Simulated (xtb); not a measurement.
## Frequency calculation, with input and output: C₄H₆Cl₂CoN₂ (part 1 of 2)

C₄H₆Cl₂CoN₂ (CoCl2(NCMe)2), multiplicity 4, computed with GFN2-xTB (xtb 6.7.1).

The geometry was optimised with GFN2-xTB.

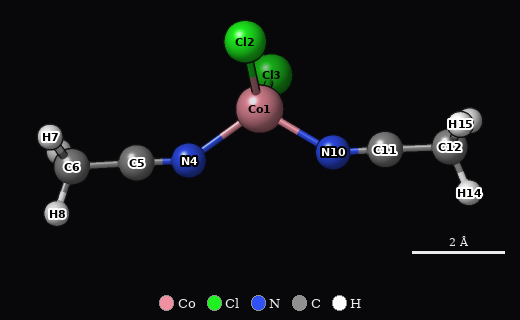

The structure (ball-and-stick view, seen at a tilt; atoms are numbered from 1 in the order of the input). Sticks mark near contacts. Bond lengths as drawn: Cl–Co 2.13 Å, Co–N 1.92 Å, C–C 1.43 Å, C–H 1.09 Å and C–N 1.15 Å.

Input (start.xyz):
```
15

Co     0.59658     0.00285     0.36836
Cl     0.58474     0.07750     2.49568
Cl     2.52558    -0.06305    -0.52759
N     -0.27845     1.59644    -0.24256
C     -0.28372     2.74899    -0.23543
C     -0.30779     4.17601    -0.23770
H     -0.37883     4.53614     0.78878
H     -1.16383     4.53498    -0.80906
H      0.61203     4.55103    -0.68669
N     -0.31546    -1.59919    -0.16092
C     -0.30982    -2.75174    -0.15247
C     -0.32055    -4.17893    -0.15227
H      0.68088    -4.54638    -0.37718
H     -1.01953    -4.54739    -0.90306
H     -0.62181    -4.53726     0.83210
```

File input.inp:
```
$hess
   sccacc=1
$end
```

Machine: 1 thread of Intel Xeon @ 2.70GHz, 189 GiB of memory available, shared host.

Launched with:
```bash
xtb start.xyz --input input.inp -u 3 --gfn 2 --hess > start.out
```

Output:
```
* xtb version 6.7.1
   ID    Z sym.   atoms
    1   27 Co     1
    2   17 Cl     2, 3
    3    7 N      4, 10
    4    6 C      5, 6, 11, 12
    5    1 H      7-9, 13-15

           -------------------------------------------------
          |                Calculation Setup                |
           -------------------------------------------------

          program call               : xtb start.xyz --input input.inp -u 3 --gfn 2 --hess
          coordinate file            : start.xyz
          omp threads                :                     1

           -------------------------------------------------
          |                 G F N 2 - x T B                 |
           -------------------------------------------------

      * Hamiltonian:
        H0-scaling (s, p, d)           1.850000    2.230000    2.230000
        zeta-weighting                 0.500000
      * Dispersion:
        s8                             2.700000
        a1                             0.520000
        a2                             5.000000
        s9                             5.000000
      * Repulsion:
        kExp                           1.500000    1.000000
        rExp                           1.000000
      * Coulomb:
        alpha                          2.000000
        third order                    shell-resolved
        anisotropic                    true
        a3                             3.000000
        a5                             4.000000
        cn-shift                       1.200000
        cn-exp                         4.000000
        max-rad                        5.000000

          ...................................................
          :                      SETUP                      :
          :.................................................:
          :  # basis functions                  60          :
          :  # atomic orbitals                  57          :
          :  # shells                           27          :
          :  # electrons                        55          :
          :  max. iterations                   250          :
          :  Hamiltonian                  GFN2-xTB          :
          :  restarted?                      false          :
          :  GBSA solvation                  false          :
          :  PC potential                    false          :
          :  electronic temp.          300.0000000     K    :
          :  accuracy                    1.0000000          :
          :  -> integral cutoff          0.2500000E+02      :
          :  -> integral neglect         0.1000000E-07      :
          :  -> SCF convergence          0.1000000E-05 Eh   :
          :  -> wf. convergence          0.1000000E-03 e    :
          :  Broyden damping             0.4000000          :
          :  net charge                          0          :
          :  unpaired electrons                  3          :
          ...................................................

 iter      E             dE          RMSdq      gap      omega  full diag
   1    -30.4039732 -0.304040E+02  0.791E+00    5.52       0.0  T
   2    -30.5514814 -0.147508E+00  0.337E+00    2.57       1.0  T
   3    -30.5301120  0.213694E-01  0.287E+00    2.88       1.0  T
   4    -30.5635415 -0.334295E-01  0.993E-01    2.44       1.0  T
   5    -30.5627066  0.834902E-03  0.555E-01    2.54       1.0  T
   6    -30.5656664 -0.295978E-02  0.188E-01    2.46       1.0  T
   7    -30.5657633 -0.969340E-04  0.881E-02    2.47       1.0  T
   8    -30.5657861 -0.227894E-04  0.567E-02    2.46       1.0  T
   9    -30.5658003 -0.141636E-04  0.236E-02    2.47       1.1  T
  10    -30.5658021 -0.177413E-05  0.396E-03    2.47       6.5  T
  11    -30.5658021 -0.572766E-08  0.272E-03    2.47       9.5  T
  12    -30.5658021 -0.502710E-07  0.129E-03    2.47      20.1  T
  13    -30.5658021 -0.569236E-08  0.813E-04    2.47      31.8  T
  14    -30.5658021 -0.251069E-08  0.441E-04    2.47      58.5  T

   *** convergence criteria satisfied after 14 iterations ***

         #    Occupation            Energy/Eh            Energy/eV
      -------------------------------------------------------------
         1        2.0000           -1.0148657             -27.6159
       ...           ...                  ...                  ...
        23        2.0000           -0.3911647             -10.6441
        24        2.0000           -0.3873778             -10.5411
        25        2.0000           -0.3615835              -9.8392
        26        1.9998           -0.3554091              -9.6712
        27        1.0002           -0.3393062              -9.2330
        28        1.0000           -0.3376661              -9.1884
        29        1.0000           -0.3361661              -9.1475 (HOMO)
        30                         -0.2454480              -6.6790 (LUMO)
        31                         -0.2426795              -6.6036
        32                         -0.2395402              -6.5182
        33                         -0.2309725              -6.2851
        34                          0.0610342               1.6608
       ...                                ...                  ...
        57                          1.1607869              31.5866
      -------------------------------------------------------------
                  HL-Gap            0.0907180 Eh            2.4686 eV
             Fermi-level           -0.3191282 Eh           -8.6839 eV

 SCC (total)                   0 d,  0 h,  0 min,  0.017 sec
 SCC setup                      ...        0 min,  0.000 sec (  0.919%)
 Dispersion                     ...        0 min,  0.000 sec (  0.489%)
 classical contributions        ...        0 min,  0.000 sec (  0.129%)
 integral evaluation            ...        0 min,  0.002 sec ( 14.262%)
 iterations                     ...        0 min,  0.009 sec ( 54.439%)
 molecular gradient             ...        0 min,  0.005 sec ( 28.331%)
 printout                       ...        0 min,  0.000 sec (  1.369%)

         :::::::::::::::::::::::::::::::::::::::::::::::::::::
         ::                     SUMMARY                     ::
         :::::::::::::::::::::::::::::::::::::::::::::::::::::
         :: total energy             -30.211700450666 Eh    ::
         :: gradient norm              0.000064443166 Eh/a0 ::
         :: HOMO-LUMO gap              2.468563394644 eV    ::
         ::.................................................::
         :: SCC energy               -30.565811502653 Eh    ::
         :: -> isotropic ES            0.046551686746 Eh    ::
         :: -> anisotropic ES         -0.006630459573 Eh    ::
         :: -> anisotropic XC          0.029059961467 Eh    ::
         :: -> dispersion             -0.011643202642 Eh    ::
         :: repulsion energy           0.354111051987 Eh    ::
         :: add. restraining           0.000000000000 Eh    ::
         :: total charge              -0.000000000000 e     ::
         :::::::::::::::::::::::::::::::::::::::::::::::::::::

           -------------------------------------------------
          |                Numerical Hessian                |
           -------------------------------------------------
step length          :   0.00500
SCC accuracy         :   1.00000
Hessian scale factor :   1.00000
frozen atoms in %    :   0.00000    0
RMS gradient         :   0.00006
estimated CPU  time      0.02 min

writing file <hessian>.

 projected vibrational frequencies (cm⁻¹)
eigval :       -0.00    -0.00     0.00     0.00     0.00     0.00
eigval :       11.34    13.90    21.33    28.98    29.27    46.02
eigval :       87.47   109.98   133.92   134.82   136.86   252.85
eigval :      268.81   272.32   287.59   355.92   356.68   371.98
eigval :      377.82   987.62   987.91   989.97   991.96   998.02
eigval :     1004.38  1359.75  1359.79  1402.61  1403.08  1403.48
eigval :     1403.86  2326.61  2329.44  3008.32  3008.44  3009.31
eigval :     3009.77  3012.93  3013.30
           -------------------------------------------------
          |                Property Printout                |
           -------------------------------------------------

    * Orbital Energies and Occupations

         #    Occupation            Energy/Eh            Energy/eV
      -------------------------------------------------------------
         1        2.0000           -1.0148673             -27.6159
       ...           ...                  ...                  ...
        17        2.0000           -0.4991154             -13.5816
        18        2.0000           -0.4907781             -13.3548
        19        2.0000           -0.4192312             -11.4079
        20        2.0000           -0.4050198             -11.0212
        21        2.0000           -0.3977978             -10.8246
        22        2.0000           -0.3969555             -10.8017
        23        2.0000           -0.3911664             -10.6442
        24        2.0000           -0.3873794             -10.5411
        25        2.0000           -0.3615860              -9.8393
        26        1.9998           -0.3554115              -9.6712
        27        1.0002           -0.3393088              -9.2331
        28        1.0000           -0.3376685              -9.1884
        29        1.0000           -0.3361687              -9.1476 (HOMO)
        30                         -0.2454504              -6.6790 (LUMO)
        31                         -0.2426821              -6.6037
        32                         -0.2395427              -6.5183
        33                         -0.2309748              -6.2851
        34                          0.0610325               1.6608
        35                          0.0778591               2.1187
        36                          0.0788881               2.1467
        37                          0.0789433               2.1482
        38                          0.0795577               2.1649
        39                          0.0799247               2.1749
        40                          0.0799532               2.1756
       ...                                ...                  ...
        57                          1.1607844              31.5866
      -------------------------------------------------------------
                  HL-Gap            0.0907183 Eh            2.4686 eV
             Fermi-level           -0.3191307 Eh           -8.6840 eV

     #   Z          covCN         q      C6AA      α(0)
     1  27 Co       3.149     0.156   140.058    24.247
     2  17 Cl       0.790    -0.324   109.424    16.002
     3  17 Cl       0.790    -0.323   109.399    16.000
     4   7 N        1.693    -0.089    23.608     7.181
     5   6 C        1.893     0.133    27.867     8.526
     6   6 C        3.753    -0.109    22.636     6.784
     7   1 H        0.925     0.106     1.729     2.057
     8   1 H        0.925     0.099     1.795     2.095
     9   1 H        0.925     0.106     1.732     2.058
    10   7 N        1.693    -0.089    23.608     7.181
    11   6 C        1.893     0.133    27.867     8.526
    12   6 C        3.754    -0.109    22.635     6.784
    13   1 H        0.925     0.107     1.725     2.054
    14   1 H        0.925     0.099     1.793     2.094
    15   1 H        0.925     0.105     1.739     2.062

 Mol. C6AA /au·bohr⁶  :       4926.214352
 Mol. C8AA /au·bohr⁸  :     180626.303830
 Mol. α(0) /au        :        113.650888

Wiberg/Mayer (AO) data.
largest (>0.10) Wiberg bond orders for each atom

 ---------------------------------------------------------------------------
     #   Z sym  total        # sym  WBO       # sym  WBO       # sym  WBO
```
